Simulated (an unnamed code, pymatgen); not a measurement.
**Powder indexing, worked**

A single-phase powder gives the lines below with Cu Kα (mean) X-rays, λ = 1.54184 Å. Its formula is Mg3RuS.

Simulated with pymatgen: kinematic powder X-ray diffraction, neutral independent atoms without anomalous dispersion, Lorentz-polarisation factor of an unpolarised beam without monochromator; isotropic B of 0.63 Å² (Ru), 0.86 Å² (S) and 0.75 Å² (Mg). Listed are lines of intensity 2 or more between 10° and 150°.

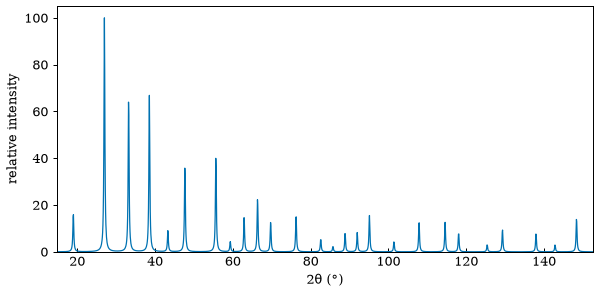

```
 2θ (°)   d (Å)      I
 18.994  4.6724   16.6
 26.987  3.3039  100.0
 33.211  2.6976   66.2
 38.536  2.3362   67.0
 43.301  2.0896    9.0
 47.676  1.9075   36.8
 55.638  1.6519   41.2
 59.338  1.5575    4.4
 62.901  1.4775   14.7
 66.354  1.4088   22.9
 69.718  1.3488   12.7
 76.247  1.2487   15.8
 82.597  1.1681    5.5
 85.733  1.1332    2.3
 88.856  1.1013    8.0
 91.976  1.0719    8.2
 95.102  1.0448   15.6
101.410  0.9962    4.3
107.862  0.9537   13.1
114.558  0.9163   12.6
118.038  0.8992    8.2
125.377  0.8676    3.1
129.302  0.8531    9.6
137.927  0.8260    7.9
142.820  0.8134    3.0
148.341  0.8013   14.5
```

**Task.** Index the lines, give the cell and say what the absences tell of the space group.

Take 1/d² = (2 sin θ/λ)² for each line. The values are whole multiples N of one number, 0.045806 Å⁻², so the metric is cubic with N = h² + k² + l².

| 2θ (°) | 1/d² (Å⁻²) | N | hkl | a = d√N (Å) |
| --- | --- | --- | --- | --- |
| 18.994 | 0.04581 | 1 | 100 | 4.6724 |
| 26.987 | 0.09161 | 2 | 110 | 4.6724 |
| 33.211 | 0.13742 | 3 | 111 | 4.6724 |
| 38.536 | 0.18322 | 4 | 200 | 4.6724 |
| 43.301 | 0.22904 | 5 | 210 | 4.6723 |
| 47.676 | 0.27483 | 6 | 211 | 4.6724 |
| 55.638 | 0.36645 | 8 | 220 | 4.6723 |
| 59.338 | 0.41226 | 9 | 221, 300 | 4.6723 |
| 62.901 | 0.45806 | 10 | 310 | 4.6724 |
| 66.354 | 0.50387 | 11 | 311 | 4.6724 |
| 69.718 | 0.54967 | 12 | 222 | 4.6724 |
| 76.247 | 0.64129 | 14 | 321 | 4.6724 |
| 82.597 | 0.73290 | 16 | 400 | 4.6724 |
| 85.733 | 0.77870 | 17 | 322, 410 | 4.6724 |

(The table shows the first 14 lines; the rest index alike.) Cell: a = 4.6724 Å; volume 102.0 Å³.

In the true structure no condition holds for general hkl: the lattice is primitive. The space group sets no further condition on zones or rows. Absences alone leave P23, Pm-3, P432, P-43m and Pm-3m; intensities must choose among them.

In the model, 1 formula unit of Mg3RuS fills the cell, 20.4 Å³ a site, density 3.35 g/cm³.

The structure behind the pattern is Mg3RuS in Pm-3m (no. 221):

| site | atom | x | y | z |
| --- | --- | --- | --- | --- |
| 1a | Ru | 0 | 0 | 0 |
| 1b | S | 1/2 | 1/2 | 1/2 |
| 3c | Mg | 1/2 | 1/2 | 0 |

A made-up structure: cell and coordinates come from a PBE relaxation of a made-up starting structure.

Measured cost of the runs behind these results (Mg3RuS), all on 4 threads of Arm Neoverse V2, shared host:

| program | run | level | atoms | k-mesh | cutoff | wall time |
| --- | --- | --- | --- | --- | --- | --- |
| pymatgen | X-ray powder pattern | – | – | – | – | 1.2 s |
| unnamed code | cell relaxation | PBE | 5 | 6×6×6 | 420 eV | 5 s |

[Logs are printed without paths, hosts, clocks, repeated set-up lines and the standing remarks that a program may print on its own settings, such as how far it seeks lower states.]

[A formula made up here can match a known compound.]
